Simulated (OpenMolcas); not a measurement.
Spin-orbit calculation, with input and output: LiRb (part 1 of 4)

LiRb, computed with CASPT2/ANO-R2, sfX2C (OpenMolcas 26.06).

The geometry comes from this level: PBE0-D4/def2-TZVP.

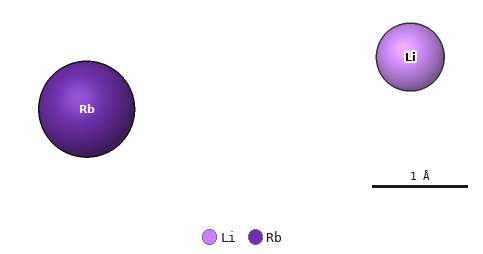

The structure (ball-and-stick view, seen at a tilt). Sticks are drawn by distance; a stretched bond gets none, so the picture shows separate pieces.

**Input file**
```
&GATEWAY
 Coord
 2
 angstrom
 Li       0.000000       0.000000      -0.201360
 Rb       0.000000       0.000000       3.351730
 Basis
 ANO-R2
 Group
 NoSym
 AMFI
 AngMom
 0.0 0.0 0.0

&SEWARD

&RASSCF
 FileOrb
 $CurrDir/step2.RasOrb
 Spin
 1
 Nactel
 2 0 0
 Inactive
 19
 Ras2
 2
 CIRoot
 2 2 1
 OrbListing
 Nothing

&CASPT2
 Multistate
 all
 IPEA
 0.5
 Imaginary
 0.1
>>> COPY $Project.JobMix JOB001

&RASSCF
 FileOrb
 $CurrDir/step2.RasOrb
 Spin
 3
 Nactel
 2 0 0
 Inactive
 19
 Ras2
 2
 OrbListing
 Nothing

&CASPT2
 IPEA
 0.5
 Imaginary
 0.1
>>> COPY $Project.JobMix JOB002

&RASSI
 NrOfJobIphs
 2 all
 SpinOrbit
 EJob
 SOCoupling
 1
```

Machine: 1 thread of Arm Neoverse V1, 24 GiB of memory available, shared host.

Launch command:
```bash
export MOLCAS_MEM=1860
pymolcas step6.input > step6.log
```

**Output**
```
--- Start Module: gateway ---

                                              &GATEWAY

                       available to each process: 1.9 GB of memory, 1 thread

++    Symmetry information:
      ---------------------

                    Character Table for C1

                             E
                    a        1  x, y, xy, Rz, z, xz, Ry, yz, Rx, I
--

++    Basis set information:
      ----------------------

      Basis set label: LI.ANO-R...4S2P.

      Electronic valence basis set:
      ------------------
      Associated Effective Charge   3.000000 au
      Associated Actual Charge      3.000000 au
      Nuclear Model: Finite nucleus - Gaussian distribution
        Gaussian exponent, Xi/bohr**(-2):  8.92668E+08

      Shell  nPrim  nBasis  Cartesian Spherical Contaminant
         s      11       4        X
         p       5       2        X

      Basis set label: RB.ANO-R...6S5P3D1F.

      Electronic valence basis set:
      ------------------
      Associated Effective Charge  37.000000 au
      Associated Actual Charge     37.000000 au
      Nuclear Model: Finite nucleus - Gaussian distribution
        Gaussian exponent, Xi/bohr**(-2):  2.33015E+08

      Shell  nPrim  nBasis  Cartesian Spherical Contaminant
         s      22       6        X
         p      15       5        X
         d      10       3                 X
         f       6       1                 X
--

++    Molecular structure info:
      -------------------------

                    ************************************************
                    **** Cartesian Coordinates / bohr, angstrom ****
                    ************************************************

     Center  Label                x              y              z                     x              y              z
        1      LI1              0.000000       0.000000      -0.380515              0.000000       0.000000      -0.201360
        2      RB2              0.000000       0.000000       6.333852              0.000000       0.000000       3.351730
--

            Nuclear Potential Energy             16.53171475 au

--- Stop Module: gateway /rc=_RC_ALL_IS_WELL_ ---

--- Start Module: seward ---

                                              &SEWARD

                       available to each process: 1.9 GB of memory, 1 thread

               SEWARD will generate:
                  Multipole Moment integrals up to order  2
                  Kinetic Energy integrals
                  Nuclear Attraction integrals (finite nuclei - Gaussian type)
                  One-Electron Hamiltonian integrals
                  Velocity integrals
                  Relativistic X2C integrals
                  Orbital angular momentum around (  0.0000   0.0000   0.0000 )
                  Velocity quadrupole around (  0.0000   0.0000   5.8214 )
                  Atomic mean-field integrals
                  Two-Electron Repulsion integrals

                   Integrals are discarded if absolute value <: 1.00E-14
                   Integral cutoff threshold is set to       <: 1.00E-16

            Nuclear Potential Energy             16.53171475 au

      Basis set specifications :
      Symmetry species         a
      Basis functions           53

--- Stop Module: seward /rc=_RC_ALL_IS_WELL_ ---
--- Module seward spent 2 seconds ---

--- Start Module: rasscf ---

                                              &RASSCF

                       available to each process: 1.9 GB of memory, 1 thread

      Header of the ONEINT file:
      --------------------------

      OrdInt status: non-squared

      Cartesian coordinates in angstrom:
      -----------------------------------------------------
      No.  Label        X            Y            Z
      -----------------------------------------------------
       1   LI1        0.00000000   0.00000000  -0.20136000
       2   RB2        0.00000000   0.00000000   3.35173000
      -----------------------------------------------------
      Nuclear repulsion energy =   16.53171475

++    Wave function specifications:
      -----------------------------

      Number of closed shell electrons          38
      Number of electrons in active shells       2
      Max number of holes in RAS1 space          0
      Max nr of electrons in RAS3 space          0
      Number of inactive orbitals               19
      Number of active orbitals                  2
      Number of secondary orbitals              32
      Spin quantum number                      0.0
      State symmetry                             1
--

++    Orbital specifications:
      -----------------------

      Symmetry species                           1
                                                 a
      Frozen orbitals                            0
      Inactive orbitals                         19
      Active orbitals                            2
      RAS1 orbitals                              0
      RAS2 orbitals                              2
      RAS3 orbitals                              0
      Secondary orbitals                        32
      Deleted orbitals                           0
      Number of basis functions                 53
--

++    CI expansion specifications:
      ----------------------------

      Number of CSFs                             3
      Number of spin combinations                3
      Number of determinants                     4
      Number of root(s) required                 2
      Root chosen for geometry opt.              2
      CI roots used                              1     2
      weights                                0.500 0.500
      highest root included in the CI            2
      max. size of the explicit Hamiltonian      3
--

++    Optimization specifications:
      ----------------------------

      RASSCF algorithm: Conventional
      Maximum number of macro iterations       200
      Maximum number of SX iterations          100
      Threshold for RASSCF energy            1.000E-08
      Threshold for max MO rotation          1.000E-01
      Threshold for max BLB element          1.000E-04
      Level shift parameter                  5.000E-01
      Make Quasi-Newton update
--

      The MO-coefficients are taken from the file:
      step2.RasOrb
      Title: RASSCF average (pseudo-natural) orbitals

      Total molecular charge    0.00

      ************************************************************************************************************************
      *                                            Wave function control section                                             *
      ************************************************************************************************************************

                                         RASSCF iterations: Energy and convergence statistics
                                         ----------------------------------------------------

          iter iter root      energy       change     param      element    value   shift minimum  type update hh:mm:ss
 Nr of preliminary CI iterations:   1
      Total energies have been shifted. Add                -2000.00 au
        1   1    3    0  -986.55143966    0.00E+00   1.64E-05   20  24 1  8.64E-06   0.34   0.00    SX    NO    0:00:00
        2   1    3    0  -986.55143966   -4.85E-10   1.22E-05   20  24 1  6.43E-06   0.34   0.00    SX    NO    0:00:00
        3   1    2    0  -986.55143966   -2.28E-10   9.23E-06   20  24 1  4.81E-06   0.34   0.00    SX    NO    0:00:00
        4   1    2    0  -986.55143966   -1.17E-10   7.05E-06   20  24 1  3.61E-06   0.34   0.00    SX    NO    0:00:00
      Convergence after  4 iterations
        5   1    2    0  -986.55143966   -7.50E-11   7.05E-06   20  24 1  2.71E-06   0.34   0.00    SX    NO    0:00:00

      ************************************************************************************************************************
                                                      Wave function printout:
                       occupation of active orbitals, and spin coupling of open shells (u,d: Spin up or down)
      ************************************************************************************************************************

      Note: transformation to natural orbitals
      has been made, which may change the order of the CSFs.

      printout of CI-coefficients larger than  0.05 for root  1
      energy=   -2986.585964
      conf/sym  11     Coeff  Weight
             1  20   0.77158 0.59533
             2  ud   0.63537 0.40369

      printout of CI-coefficients larger than  0.05 for root  2
      energy=   -2986.516916
      conf/sym  11     Coeff  Weight
             1  20  -0.63485 0.40303
             2  ud   0.77221 0.59631

      Natural orbitals and occupation numbers for root  1
      sym 1:   1.892093   0.107907

      Natural orbitals and occupation numbers for root  2
      sym 1:   1.777476   0.222524

      ************************************************************************************************************************
      *                                                    Final results                                                     *
      ************************************************************************************************************************

++    Final optimization conditions:
      ------------------------------

      Average CI energy                           -2986.55143966
      RASSCF energy for state  2                  -2986.51691571
      Super-CI energy                                -0.00000000
      RASSCF energy change                           -0.00000000
      Max change in MO coefficients              -7.504E-06
      Max non-diagonal density matrix element     7.045E-06
      Maximum BLB matrix element                  2.711E-06
      (orbital pair  20,  24 in symmetry   1)
      Norm of electronic gradient            1.867E-02
--

      Final state energy(ies):
      ------------------------

::    RASSCF root number  1 Total energy:  -2986.58596360
::    RASSCF root number  2 Total energy:  -2986.51691571
      Von Neumann Entropy (Root   1) =  0.30296

      Mulliken population analysis for root number:  1
      -----------------------------------------------

++    Molecular charges:
      ------------------

      Mulliken charges per centre
      ---------------------------

                LI1     RB2
      Total    3.0262 36.9738

      N-E     -0.0262  0.0262

      Total electronic charge=   40.000000

      Total            charge=   -0.000000
--

      Expectation values of various properties for root number:  1
      -----------------------------------------------------------

++    Molecular properties:
      ---------------------

      Charge (e):
                      =   -0.0000
      Dipole Moment (debye):
      Origin of the operator (angstrom)=    0.0000    0.0000    3.0806
                   X= -7.2109E-15               Y=  4.0791E-13               Z=  7.4638E-01           Total=  7.4638E-01
      Quadrupole Moment (debye*angstrom):
      Origin of the operator (angstrom)=    0.0000    0.0000    3.0806
                  XX= -3.7424E+01              XY=  3.0165E-14              XZ=  2.7732E-15              YY= -3.7424E+01
                  YZ=  1.6657E-13              ZZ= -2.8791E+01
      In traceless form (debye*angstrom)
                  XX= -4.3163E+00              XY=  4.5248E-14              XZ=  4.1597E-15              YY= -4.3163E+00
                  YZ=  2.4986E-13              ZZ=  8.6325E+00
--

      LoProp population analysis for root number:  1
      -----------------------------------------------

++    LoProp analysis:
      ----------------

++    Static properties:
      ------------------

      LoProp Charges per center

                   LI1      RB2
      Nuclear      3.0000  37.0000
      Electronic  -3.0169 -36.9831

      Total       -0.0169   0.0169
--

      Natural Bond Order analysis for root number:  1

++    Natural Bond Order analysis
      ---------------------------
      Based on LoProp computed density
      -------------------------------------------------------------------------------------
      Atom A       Atom B       Bond Order
      -------------------------------------------------------------------------------------
      NBO located      0.999 non-bonded electrons on atom LI1
      NBO located      0.996 non-bonded electrons on atom RB2
      NBO located      1.001 non-bonded electrons on atom RB2
      NBO located      1.000 non-bonded electrons on atom RB2
      NBO located      1.000 non-bonded electrons on atom RB2
      NBO located      1.000 non-bonded electrons on atom RB2
      NBO located      1.000 non-bonded electrons on atom RB2
      NBO located      1.000 non-bonded electrons on atom RB2
      NBO located      1.000 non-bonded electrons on atom RB2
      NBO located      1.000 non-bonded electrons on atom RB2
      NBO located      1.000 non-bonded electrons on atom RB2
      NBO located      1.000 non-bonded electrons on atom RB2
      NBO located      1.000 non-bonded electrons on atom RB2
      NBO located      1.000 non-bonded electrons on atom RB2
      NBO located      1.000 non-bonded electrons on atom RB2
      NBO located      1.000 non-bonded electrons on atom RB2
      NBO located      1.000 non-bonded electrons on atom RB2
      NBO located      1.000 non-bonded electrons on atom RB2
      NBO located      1.000 non-bonded electrons on atom RB2
      The remaining    1.290 electrons are to be considered as diffuse
--

--

      Von Neumann Entropy (Root   2) =  0.50371

      Mulliken population analysis for root number:  2
      -----------------------------------------------

++    Molecular charges:
      ------------------

      Mulliken charges per centre
      ---------------------------

                LI1     RB2
      Total    3.5414 36.4586

      N-E     -0.5414  0.5414

      Total electronic charge=   40.000000

      Total            charge=   -0.000000
--

      Expectation values of various properties for root number:  2
      -----------------------------------------------------------

++    Molecular properties:
      ---------------------

      Charge (e):
                      =   -0.0000
      Dipole Moment (debye):
      Origin of the operator (angstrom)=    0.0000    0.0000    3.0806
                   X= -1.8190E-14               Y=  3.6924E-13               Z=  5.4498E+00           Total=  5.4498E+00
      Quadrupole Moment (debye*angstrom):
      Origin of the operator (angstrom)=    0.0000    0.0000    3.0806
                  XX= -3.1755E+01              XY=  2.5259E-14              XZ=  2.1827E-14              YY= -3.1755E+01
                  YZ=  1.3893E-13              ZZ= -5.7237E+01
      In traceless form (debye*angstrom)
                  XX=  1.2741E+01              XY=  3.7889E-14              XZ=  3.2740E-14              YY=  1.2741E+01
                  YZ=  2.0840E-13              ZZ= -2.5482E+01
--

      LoProp population analysis for root number:  2
      -----------------------------------------------

++    LoProp analysis:
      ----------------

++    Static properties:
      ------------------

      LoProp Charges per center

                   LI1      RB2
      Nuclear      3.0000  37.0000
      Electronic  -3.6645 -36.3355

      Total       -0.6645   0.6645
--

      Natural Bond Order analysis for root number:  2

++    Natural Bond Order analysis
      ---------------------------
      Based on LoProp computed density
      -------------------------------------------------------------------------------------
      Atom A       Atom B       Bond Order
      -------------------------------------------------------------------------------------
      NBO located      1.000 non-bonded electrons on atom LI1
      NBO located      0.992 non-bonded electrons on atom RB2
      NBO located      0.993 non-bonded electrons on atom RB2
      NBO located      1.000 non-bonded electrons on atom RB2
      NBO located      1.000 non-bonded electrons on atom RB2
      NBO located      1.000 non-bonded electrons on atom RB2
      NBO located      1.000 non-bonded electrons on atom RB2
      NBO located      1.000 non-bonded electrons on atom RB2
      NBO located      1.000 non-bonded electrons on atom RB2
      NBO located      1.000 non-bonded electrons on atom RB2
      NBO located      1.000 non-bonded electrons on atom RB2
      NBO located      1.000 non-bonded electrons on atom RB2
      NBO located      1.000 non-bonded electrons on atom RB2
      NBO located      1.000 non-bonded electrons on atom RB2
      NBO located      1.000 non-bonded electrons on atom RB2
      NBO located      1.000 non-bonded electrons on atom RB2
      NBO located      1.000 non-bonded electrons on atom RB2
      NBO located      1.000 non-bonded electrons on atom RB2
      NBO located      1.000 non-bonded electrons on atom RB2
      The remaining    0.858 electrons are to be considered as diffuse
--

--

      Average orbitals are written to the RASORB file
      Natural orbitals for root   1 are written to the RASORB.1 file
      Natural orbitals for root   2 are written to the RASORB.2 file
      Spin density orbitals for root   1 are written to the SPDORB.1 file
      Spin density orbitals for root   2 are written to the SPDORB.2 file
```

Run time: the OpenMolcas run behind this (2 atoms in its input) took 7.2 s of wall time on one thread of Arm Neoverse V1. The machine was shared with other jobs.
